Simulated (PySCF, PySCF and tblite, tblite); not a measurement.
# C₆H₉F₃O: telling isomers apart by computed NMR, part 3 of 4

PySCF and tblite. Atoms count from 0. The steps go on from the part before.

### Step 10. GFN2-xTB relaxation, isomer C, conformer 1

What the job is given:

```
{"job": {"xc": "GFN2-xTB", "basis": "xTB", "kind": "relax"}, "charge": 0, "multiplicity": 1}
F      2.837500     1.699700    -0.564600
C      2.351400     0.441600    -0.502300
F      2.447800    -0.112000    -1.722700
F      3.199700    -0.247300     0.303600
C      0.926900     0.398100     0.075000
C      0.420600    -1.045800     0.163600
C     -1.005500    -1.086900     0.688000
C     -1.897900    -0.153700    -0.109000
C     -1.287400     1.229000    -0.201600
O      0.019500     1.168900    -0.746300
H      0.947700     0.852500     1.064700
H      0.439000    -1.511500    -0.826900
H      1.072700    -1.637000     0.826800
H     -1.386900    -2.115500     0.645200
H     -1.020000    -0.777700     1.747700
H     -2.018200    -0.566500    -1.112700
H     -2.900500    -0.105100     0.339000
H     -1.899200     1.858100    -0.860600
H     -1.256800     1.720200     0.785700
```

Output:

```text
step      E/eV     max force
  0    -972.04902    1.275
  1    -972.09940    0.412
  2    -972.11430    0.352
  3    -972.12657    0.266
  4    -972.13434    0.233
  5    -972.14174    0.225
  6    -972.14766    0.165
  7    -972.15077    0.115
  8    -972.15198    0.094
  9    -972.15279    0.104
 10    -972.15379    0.099
 11    -972.15492    0.100
 12    -972.15603    0.104
 13    -972.15698    0.077
 14    -972.15775    0.068
 15    -972.15833    0.050
 16    -972.15877    0.044
 17    -972.15916    0.047
 18    -972.15960    0.045
 19    -972.16011    0.060
 20    -972.16060    0.053
 21    -972.16092    0.046
 22    -972.16112    0.038
 23    -972.16112    0.038
 24    -972.16120    0.037
 25    -972.16148    0.028
 26    -972.16155    0.023
 27    -972.16169    0.020
 28    -972.16175    0.018
 29    -972.16181    0.016
 30    -972.16185    0.015
 31    -972.16190    0.019
 32    -972.16195    0.024
 33    -972.16201    0.021
 34    -972.16205    0.017
 35    -972.16209    0.015
 36    -972.16213    0.016
 37    -972.16217    0.020
 38    -972.16221    0.022
 39    -972.16227    0.021
 40    -972.16234    0.020
 41    -972.16240    0.016
 42    -972.16245    0.014
 43    -972.16248    0.016
 44    -972.16253    0.016
 45    -972.16257    0.016
 46    -972.16260    0.011
 47    -972.16261    0.009
 48    -972.16263    0.008
 49    -972.16264    0.008
 50    -972.16264    0.008
 51    -972.16265    0.006
 52    -972.16266    0.006
 53    -972.16267    0.008
 54    -972.16268    0.012
 55    -972.16270    0.013
 56    -972.16273    0.011
 57    -972.16274    0.011
 58    -972.16275    0.009
 59    -972.16276    0.008
 60    -972.16277    0.006
 61    -972.16278    0.006
 62    -972.16278    0.006
 63    -972.16279    0.005
 64    -972.16279    0.003
```

Gain 0.114 eV; displacement 0.07 Å root mean square.

GFN2-xTB relaxation, isomer C, conformer 2:

What the job is given:

```
{"job": {"xc": "GFN2-xTB", "basis": "xTB", "kind": "relax"}, "charge": 0, "multiplicity": 1}
F     -2.967600     0.736200    -0.269800
C     -2.031000     0.019900     0.356100
F     -1.497600     0.787400     1.345400
F     -2.655900    -1.013400     0.964000
C     -0.963000    -0.503500    -0.611000
C      0.120800    -1.342800     0.059200
C      1.152700    -0.481400     0.791600
C      1.674600     0.632200    -0.104400
C      0.523800     1.391800    -0.743700
O     -0.361500     0.512500    -1.441300
H     -1.495000    -1.161600    -1.319300
H     -0.318500    -2.080100     0.746400
H      0.653400    -1.905700    -0.704400
H      0.707600    -0.050800     1.692900
H      1.984000    -1.100800     1.133200
H      2.312400     1.308900     0.467700
H      2.278600     0.179200    -0.898300
H     -0.042600     1.968300    -0.004200
H      0.914900     2.112900    -1.467400
```

Output:

```text
step      E/eV     max force
  0    -972.02106    1.348
  1    -972.07373    0.497
  2    -972.09795    0.363
  3    -972.11014    0.297
  4    -972.11861    0.198
  5    -972.12382    0.190
  6    -972.12909    0.158
  7    -972.13147    0.102
  8    -972.13249    0.065
  9    -972.13306    0.058
 10    -972.13365    0.067
 11    -972.13420    0.088
 12    -972.13479    0.090
 13    -972.13544    0.073
 14    -972.13613    0.060
 15    -972.13676    0.060
 16    -972.13737    0.065
 17    -972.13807    0.059
 18    -972.13898    0.079
 19    -972.14001    0.077
 20    -972.14090    0.063
 21    -972.14147    0.054
 22    -972.14183    0.041
 23    -972.14212    0.035
 24    -972.14212    0.035
 25    -972.14223    0.035
 26    -972.14242    0.028
 27    -972.14251    0.026
 28    -972.14266    0.027
 29    -972.14277    0.022
 30    -972.14287    0.020
 31    -972.14295    0.019
 32    -972.14303    0.022
 33    -972.14312    0.022
 34    -972.14321    0.022
 35    -972.14328    0.020
 36    -972.14334    0.018
 37    -972.14339    0.019
 38    -972.14345    0.023
 39    -972.14354    0.022
 40    -972.14364    0.025
 41    -972.14375    0.024
 42    -972.14386    0.027
 43    -972.14397    0.028
 44    -972.14405    0.017
 45    -972.14411    0.017
 46    -972.14415    0.016
 47    -972.14419    0.020
 48    -972.14423    0.015
 49    -972.14426    0.010
 50    -972.14427    0.010
 51    -972.14428    0.010
 52    -972.14429    0.009
 53    -972.14431    0.009
 54    -972.14433    0.010
 55    -972.14434    0.012
 56    -972.14436    0.012
 57    -972.14438    0.012
 58    -972.14440    0.013
 59    -972.14442    0.010
 60    -972.14444    0.010
 61    -972.14445    0.010
 62    -972.14446    0.009
 63    -972.14447    0.010
 64    -972.14448    0.008
 65    -972.14449    0.007
 66    -972.14450    0.007
 67    -972.14451    0.006
 68    -972.14451    0.006
 69    -972.14452    0.007
 70    -972.14453    0.008
 71    -972.14454    0.008
 72    -972.14455    0.007
 73    -972.14456    0.006
 74    -972.14457    0.006
 75    -972.14457    0.006
 76    -972.14457    0.004
 77    -972.14458    0.005
 78    -972.14458    0.005
 79    -972.14458    0.005
 80    -972.14459    0.005
 81    -972.14459    0.004
```

Gain 0.124 eV; displacement 0.09 Å root mean square.

### Step 11. Shieldings, isomer C, conformer 1: PBE0/pcSseg-1

What the job is given:

```
{"job": {"xc": "PBE0", "basis": "pcSseg-1", "kind": "nmr", "pop": false}, "charge": 0, "multiplicity": 1}
F      2.759536     1.701354    -0.587714
C      2.294792     0.451845    -0.509693
F      2.341733    -0.064649    -1.739980
F      3.183920    -0.238651     0.228262
C      0.900105     0.382399     0.110142
C      0.415288    -1.068998     0.186944
C     -1.015445    -1.084695     0.721817
C     -1.881890    -0.173497    -0.145708
C     -1.257846     1.219646    -0.198849
O      0.068142     1.180787    -0.691892
H      0.978887     0.810225     1.126428
H      0.437191    -1.495674    -0.817957
H      1.082989    -1.644243     0.829071
H     -1.404531    -2.103204     0.712439
H     -1.024425    -0.726754     1.754350
H     -1.935010    -0.577016    -1.158148
H     -2.893064    -0.103131     0.255025
H     -1.797236     1.871867    -0.886774
H     -1.262941     1.671641     0.804774
```

Output:

```text
coarse grid: 16440 points
cycle   1  E = -607.8623588288  dE =  1.577e+00  |g| = 1.005e+00  |ddm| = 3.808e+00
cycle   2  E = -607.6855808652  dE =  1.768e-01  |g| = 1.484e+00  |ddm| = 1.457e+00
cycle   3  E = -608.0373333965  dE = -3.518e-01  |g| = 7.886e-02  |ddm| = 9.196e-01
cycle   4  E = -608.0381420095  dE = -8.086e-04  |g| = 4.771e-02  |ddm| = 8.539e-02
cycle   5  E = -608.0385970200  dE = -4.550e-04  |g| = 1.134e-02  |ddm| = 4.267e-02
cycle   6  E = -608.0386169106  dE = -1.989e-05  |g| = 3.464e-03  |ddm| = 9.495e-03
cycle   7  E = -608.0386190016  dE = -2.091e-06  |g| = 4.596e-04  |ddm| = 2.737e-03
final grid: 161616 points
cycle   8  E = -608.1270115309  dE = -6.319e-05  |g| = 1.223e-02  |ddm| = 3.671e-02
cycle   9  E = -608.1269839295  dE =  2.760e-05  |g| = 1.749e-02  |ddm| = 1.996e-02
cycle  10  E = -608.1270420701  dE = -5.814e-05  |g| = 1.256e-03  |ddm| = 1.173e-02
cycle  11  E = -608.1270423782  dE = -3.081e-07  |g| = 3.557e-04  |ddm| = 1.418e-03
cycle  12  E = -608.1270424004  dE = -2.221e-08  |g| = 1.015e-04  |ddm| = 3.535e-04
cycle  13  E = -608.1270424019  dE = -1.432e-09  |g| = 3.076e-05  |ddm| = 8.313e-05
cycle  14  E = -608.1270424020  dE = -1.439e-10  |g| = 7.037e-06  |ddm| = 2.308e-05
converged SCF energy = -608.1270424020

GIAO shielding tensors (ppm)
atom      isotropic    diamagn.    paramagn.     s11        s22        s33       span
  0 F      263.043     470.440    -207.397    177.603    265.359    346.167    168.564
  1 C       53.538     243.793    -190.255     48.777     54.434     57.403      8.626
  2 F      273.729     473.627    -199.898    192.489    280.471    348.228    155.739
  3 F      264.554     472.480    -207.925    179.196    264.962    349.506    170.310
  4 C      106.460     246.244    -139.785     92.757     99.258    127.365     34.608
  5 C      158.313     249.662     -91.348    152.019    158.559    164.362     12.342
  6 C      160.719     247.113     -86.395    156.011    160.470    165.674      9.663
  7 C      157.577     248.992     -91.414    149.348    156.798    166.585     17.237
  8 C      114.826     243.682    -128.856     89.272    101.968    153.239     63.967
  9 O      279.155     397.644    -118.490    233.030    280.823    323.611     90.582
 10 H       28.095      31.069      -2.974     26.340     26.405     31.539      5.198
 11 H       30.061      31.583      -1.522     25.687     30.138     34.357      8.669
 12 H       30.024      31.030      -1.006     24.615     29.730     35.727     11.112
 13 H       29.748      29.655       0.093     24.848     27.325     37.073     12.225
 14 H       30.316      30.895      -0.579     26.665     28.252     36.030      9.365
 15 H       30.101      30.488      -0.387     26.955     27.594     35.754      8.800
 16 H       30.382      29.207       1.175     26.028     27.568     37.549     11.521
 17 H       27.418      28.562      -1.144     22.502     26.615     33.138     10.636
 18 H       28.205      29.793      -1.588     23.076     27.674     33.863     10.787
```

It took 30 s on 1 thread of Arm Neoverse V2, shared host.

In short: HOMO -7.80 eV, LUMO 1.28 eV; dipole 3.66 D.

### Step 12. Shieldings, isomer C, conformer 2: PBE0/pcSseg-1

What the job is given:

```
{"job": {"xc": "PBE0", "basis": "pcSseg-1", "kind": "nmr", "pop": false}, "charge": 0, "multiplicity": 1}
F     -2.910411     0.773997    -0.264315
C     -2.017066    -0.012784     0.345115
F     -1.579812     0.669454     1.413699
F     -2.698509    -1.065252     0.834415
C     -0.921589    -0.493963    -0.628910
C      0.144747    -1.330796     0.093263
C      1.160401    -0.449833     0.821259
C      1.692873     0.602168    -0.148516
C      0.520956     1.397443    -0.715724
O     -0.403618     0.557295    -1.393799
H     -1.464668    -1.123087    -1.347557
H     -0.346181    -2.017403     0.784233
H      0.665551    -1.919651    -0.664265
H      0.696668     0.042071     1.677169
H      1.975180    -1.072299     1.193811
H      2.380659     1.280006     0.356054
H      2.222538     0.112962    -0.968438
H      0.019789     1.956186     0.084603
H      0.852688     2.102736    -1.479558
```

Output:

```text
coarse grid: 16440 points
cycle   1  E = -607.8547717393  dE =  1.558e+00  |g| = 1.010e+00  |ddm| = 3.784e+00
cycle   2  E = -607.6597454350  dE =  1.950e-01  |g| = 1.522e+00  |ddm| = 1.492e+00
cycle   3  E = -608.0310715716  dE = -3.713e-01  |g| = 8.694e-02  |ddm| = 9.511e-01
cycle   4  E = -608.0320327360  dE = -9.612e-04  |g| = 5.601e-02  |ddm| = 9.979e-02
cycle   5  E = -608.0326545547  dE = -6.218e-04  |g| = 1.114e-02  |ddm| = 4.920e-02
cycle   6  E = -608.0326729682  dE = -1.841e-05  |g| = 3.586e-03  |ddm| = 9.674e-03
cycle   7  E = -608.0326752732  dE = -2.305e-06  |g| = 5.173e-04  |ddm| = 2.989e-03
final grid: 161616 points
cycle   8  E = -608.1245997867  dE = -6.592e-05  |g| = 1.228e-02  |ddm| = 3.455e-02
cycle   9  E = -608.1245683802  dE =  3.141e-05  |g| = 1.815e-02  |ddm| = 2.028e-02
cycle  10  E = -608.1246294416  dE = -6.106e-05  |g| = 1.175e-03  |ddm| = 1.244e-02
cycle  11  E = -608.1246297090  dE = -2.674e-07  |g| = 4.011e-04  |ddm| = 1.404e-03
cycle  12  E = -608.1246297401  dE = -3.107e-08  |g| = 8.579e-05  |ddm| = 3.945e-04
cycle  13  E = -608.1246297411  dE = -1.005e-09  |g| = 3.293e-05  |ddm| = 7.377e-05
cycle  14  E = -608.1246297413  dE = -1.610e-10  |g| = 5.839e-06  |ddm| = 2.261e-05
converged SCF energy = -608.1246297413

GIAO shielding tensors (ppm)
atom      isotropic    diamagn.    paramagn.     s11        s22        s33       span
  0 F      257.848     471.231    -213.383    166.743    263.937    342.864    176.121
  1 C       50.897     244.293    -193.396     43.779     50.065     58.846     15.068
  2 F      253.970     476.710    -222.741    181.513    258.281    322.114    140.601
  3 F      258.606     472.252    -213.646    171.731    256.208    347.879    176.148
  4 C      112.362     246.178    -133.816     94.025    105.085    137.975     43.950
  5 C      160.120     249.167     -89.047    153.946    160.114    166.299     12.353
  6 C      164.794     247.054     -82.259    158.401    164.880    171.102     12.701
  7 C      158.133     248.863     -90.729    150.100    156.704    167.595     17.495
  8 C      120.071     244.475    -124.404     98.631    106.110    155.474     56.843
  9 O      293.752     395.798    -102.046    249.962    299.494    331.802     81.840
 10 H       27.618      29.482      -1.864     24.804     26.298     31.753      6.949
 11 H       29.859      30.577      -0.718     25.436     28.781     35.361      9.926
 12 H       29.913      30.889      -0.976     25.548     27.955     36.236     10.688
 13 H       29.687      30.905      -1.218     25.540     29.476     34.043      8.502
 14 H       30.084      29.745       0.339     25.182     27.471     37.599     12.417
 15 H       30.316      29.519       0.798     26.214     27.364     37.371     11.157
 16 H       30.093      30.314      -0.220     26.417     27.771     36.092      9.676
 17 H       27.698      30.307      -2.609     23.762     27.459     31.872      8.110
 18 H       27.781      28.766      -0.984     23.027     26.623     33.694     10.666
```

It took 31 s on 1 thread of Arm Neoverse V2, shared host.

Key values: HOMO -7.80 eV, LUMO 1.24 eV; dipole 2.59 D.

### Step 13. The ensemble, isomer C: properties at PBE0/pcSseg-1

What the job is given:

```
{"job": {"study": "conf", "smiles": "FC(F)(F)[C@@H]1CCCCO1", "search": {"seed": 3233, "n_embed": 60, "ff_keep": 14, "window": 2.5, "nmax": 4, "temps": [250, 298.15, 350], "t_ref": 298.15, "order": 0.0005}, "level": {"nmr": {"xc": "PBE0", "basis": "pcSseg-1"}}, "kind": "conf"}, "charge": 0, "multiplicity": 1}
F      2.759536     1.701354    -0.587714
C      2.294792     0.451845    -0.509693
F      2.341733    -0.064649    -1.739980
F      3.183920    -0.238651     0.228262
C      0.900105     0.382399     0.110142
C      0.415288    -1.068998     0.186944
C     -1.015445    -1.084695     0.721817
C     -1.881890    -0.173497    -0.145708
C     -1.257846     1.219646    -0.198849
O      0.068142     1.180787    -0.691892
H      0.978887     0.810225     1.126428
H      0.437191    -1.495674    -0.817957
H      1.082989    -1.644243     0.829071
H     -1.404531    -2.103204     0.712439
H     -1.024425    -0.726754     1.754350
H     -1.935010    -0.577016    -1.158148
H     -2.893064    -0.103131     0.255025
H     -1.797236     1.871867    -0.886774
H     -1.262941     1.671641     0.804774
```

Output:

```text
conformer  sym    E(xTB)   E(DFT)   G(298.15 K)  weight  dipole/D
    1     C1      0.000    0.000    0.000   0.9324    3.665
    2     C1      0.420    1.143    1.555   0.0676    2.594

mean shielding (ppm) by class
class atoms           250 K   298.15 K      350 K
  0 F  0,2,3        266.657    266.413    266.145
  1 C  1             53.422      53.36     53.291
  2 C  4            106.719    106.859    107.012
  3 C  5            158.393    158.436    158.482
  4 C  6            160.897    160.994      161.1
  5 C  7            157.602    157.615    157.629
  6 C  8            115.056    115.181    115.317
  7 O  9            279.795    280.141     280.52
  8 H  10            28.074     28.063      28.05
  9 H  11            30.052     30.047     30.042
 10 H  12            30.019     30.017     30.014
 11 H  13            29.746     29.744     29.743
 12 H  14            30.306       30.3     30.294
 13 H  15            30.111     30.116     30.121
 14 H  16            30.369     30.362     30.355
 15 H  17            27.431     27.437     27.445
 16 H  18            28.186     28.176     28.165
```

The search (ETKDG and KDG, MMFF94s, GFN2-xTB) embedded 60 structures, kept 7 distinct ones after the force field and 3 after xTB; 2 were carried on (window 2.5 kcal/mol at the search's own energies). Energies: PBE0/pcSseg-1 with D3(BJ).

Conformer by conformer (298 K):

| no. | group | mirror pair | ΔE xTB | ΔE DFT | ΔG | weight (%) | μ (D) | A, B, C (GHz) |
| --- | --- | --- | --- | --- | --- | --- | --- | --- |
| 1 | C1 | no | 0.00 | 0.00 | 0.00 | 93.2 | 3.67 | 2.56, 0.92, 0.79 |
| 2 | C1 | no | 0.42 | 1.14 | 1.55 | 6.8 | 2.59 | 2.26, 1.09, 0.96 |

Energies in kcal/mol. ΔG holds xTB vibrations and rotation, symmetry numbers and mirror pairs.

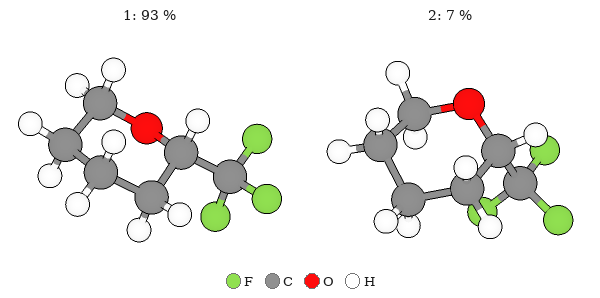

The conformers with their weights.

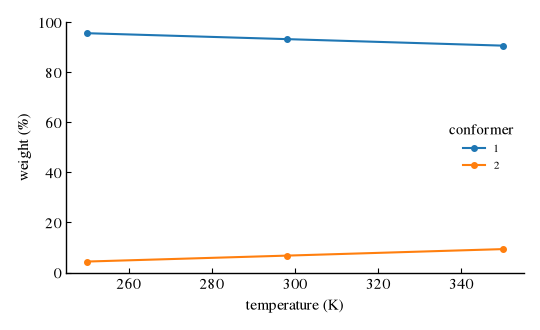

Weights against temperature.

How the weights hang on the way they are made:

| scheme | 1 | 2 | mean μ (D) |
| --- | --- | --- | --- |
| DFT free energy | 93 | 7 | 3.59 |
| DFT energy, symmetry counted | 87 | 13 | 3.53 |
| DFT energy alone | 87 | 13 | 3.53 |
| xTB energy, symmetry counted | 67 | 33 | 3.31 |
| xTB free energy | 80 | 20 | 3.45 |
| lowest conformer only | 100 | 0 | 3.67 |
| equal weights | 50 | 50 | 3.13 |

Shifts against references run at the same level ($^{17}$O H2O 336.1, $^{1}$H TMS 31.72, $^{13}$C TMS 186.9, $^{19}$F CFCl3 170.9 ppm of shielding), by class of atoms, at 298 K:

| atoms | environment | no. 1 | no. 2 | average |
| --- | --- | --- | --- | --- |
| C1 | CF3 carbon | 133.4 | 136.0 | 133.6 |
| C4 | sp3 CH bonded to O | 80.5 | 74.6 | 80.1 |
| C8 | sp3 CH2 bonded to O | 72.1 | 66.9 | 71.7 |
| C7 | sp3 CH2 in a ring | 29.3 | 28.8 | 29.3 |
| C5 | sp3 CH2 in a ring | 28.6 | 26.8 | 28.5 |
| C6 | sp3 CH2 in a ring | 26.2 | 22.1 | 25.9 |
| H17 | hydrogen on an sp3 CH2 bonded to O | 4.30 | 4.02 | 4.28 |
| H10 | hydrogen on an sp3 CH bonded to O | 3.62 | 4.10 | 3.65 |
| H18 | hydrogen on an sp3 CH2 bonded to O | 3.51 | 3.94 | 3.54 |
| H13 | hydrogen on an sp3 CH2 in a ring | 1.97 | 2.03 | 1.97 |
| H12 | hydrogen on an sp3 CH2 in a ring | 1.69 | 1.80 | 1.70 |
| H11 | hydrogen on an sp3 CH2 in a ring | 1.66 | 1.86 | 1.67 |
| H15 | hydrogen on an sp3 CH2 in a ring | 1.62 | 1.40 | 1.60 |
| H14 | hydrogen on an sp3 CH2 in a ring | 1.40 | 1.63 | 1.42 |
| H16 | hydrogen on an sp3 CH2 in a ring | 1.33 | 1.62 | 1.36 |
| F0, F2, F3 | fluorine of a CF3 group | -96.2 | -85.9 | -95.5 |
| O9 | ether oxygen | 56.9 | 42.3 | 55.9 |

Effective distances for nuclear Overhauser effects, ⟨r⁻⁶⟩^(−1/6) over all pairs of two classes (Å): H11···H12 1.77; H13···H14 1.77; H15···H16 1.77; H17···H18 1.78; H10···H18 2.45; H10···H12 2.47; H11···H13 2.47; H12···H14 2.47.

(Continued in part 4 of 4.)
